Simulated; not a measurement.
# C$_{2}$H$_{9}$AlO: what the fields show

The calculation's input:

```
crystal:
  periodic: [false, false, false]
  atoms:
    - {symbol: Al, position_ang: [0.052729, 0.039949, 0.173760]}
    - {symbol: O, position_ang: [1.938162, 0.001807, 0.240305]}
    - {symbol: C, position_ang: [-0.753608, -1.626749, 0.773949]}
    - {symbol: C, position_ang: [-0.613852, 1.139933, -1.296005]}
    - {symbol: H, position_ang: [1.449839, 0.716671, 1.091808]}
    - {symbol: H, position_ang: [0.538468, 1.054221, 1.557991]}
    - {symbol: H, position_ang: [2.440641, 0.507372, -0.405400]}
    - {symbol: H, position_ang: [-0.843589, -2.340939, -0.051404]}
    - {symbol: H, position_ang: [-0.163938, -2.106068, 1.560258]}
    - {symbol: H, position_ang: [-1.762363, -1.468933, 1.168905]}
    - {symbol: H, position_ang: [-0.042476, 2.062796, -1.432308]}
    - {symbol: H, position_ang: [-0.581867, 0.591465, -2.244142]}
    - {symbol: H, position_ang: [-1.658045, 1.428374, -1.137819]}
basis:
  gaussian: {orbitals: def2-TZVPP}
hamiltonian: {xc: pbe0, dispersion: d4}
output: {orbitals: {seedname: orbitals}}
```

Run with:

```sh
dft run in.yaml --threads 4 --pin off --events-out ev --progress --plain --max-ram 9574MiB
```

A transition-state structure; geometry: PBE0-D4/def2-TZVP.

Method: RKS PBE0-D4/def2-TZVPP.

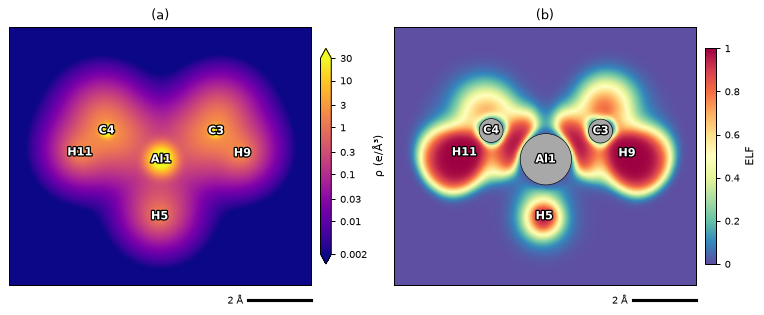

Figure 1. (a) total electron density; (b) ELF on the plane of atoms C4, Al1 and H5. Grey discs cover the atomic cores in the ELF map.

Question: Read the bonding off the picture.

Answer:
- The section cuts through Al, C and H sites.
- C–Al (1.95 Å): the density is about 0.74 e/Å³ at the midpoint; the ELF peaks at about 0.95 between the atoms: a shared but strongly polarised pair.
- C–H (1.09 Å): ρ is about 1.9 e/Å³ halfway; the ELF climbs to about 1 towards the hydrogen, as it does in any bond to H (an ordinary covalent bond to hydrogen).
- Al–H (1.80 Å): ρ at the midpoint is about 0.31 e/Å³; the ELF climbs to about 0.90 towards the hydrogen.

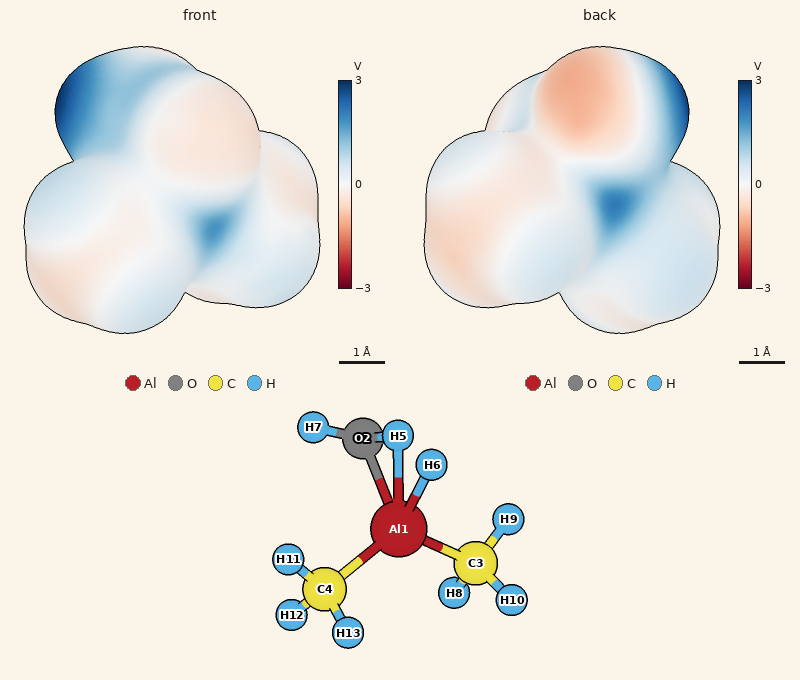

Figure 2. The electrostatic potential painted on the density surface at 0.002 e/bohr³, seen from the front and from behind; red is negative and blue positive. The bare structure is drawn below in the same view.

Question: Describe the electrostatic potential map.

Answer: The most negative region (about −1.0 V) lies over O2, the most positive (about +2.8 V) over H7. O2 is a likely acceptor of a hydrogen bond.

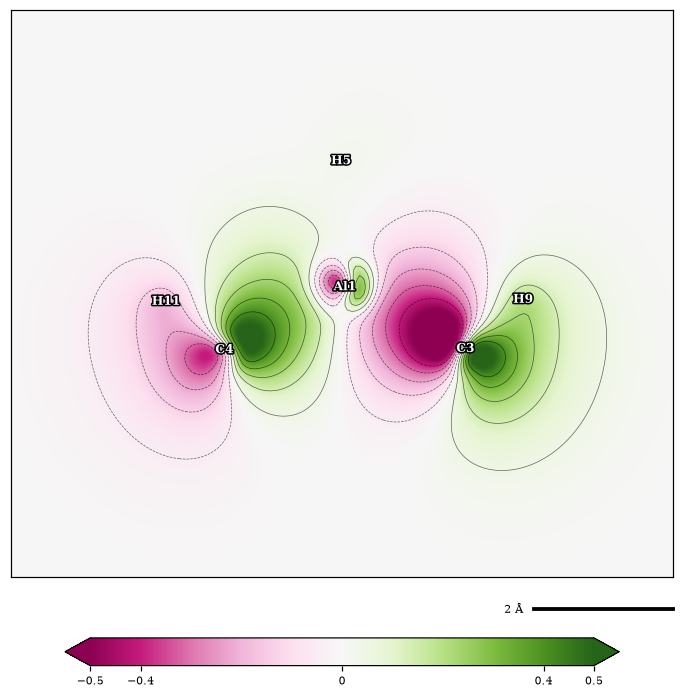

Figure 3. The HOMO on the plane of atoms C3, Al1 and H5 (values in Å⁻³ᐟ²; the overall sign is arbitrary).

Question: Describe this orbital and give its energy.

Answer: It lies mainly on C3 (about 35 %), C4 (about 25 %) and Al1 (about 20 %). Its energy is −7.56 eV.

Run time: the PBE0-D4/def2-TZVPP run behind this (13 atoms in its input) took 2.6 s on 4 threads of Arm Neoverse V1. The host was shared with other jobs. The program was a development build.
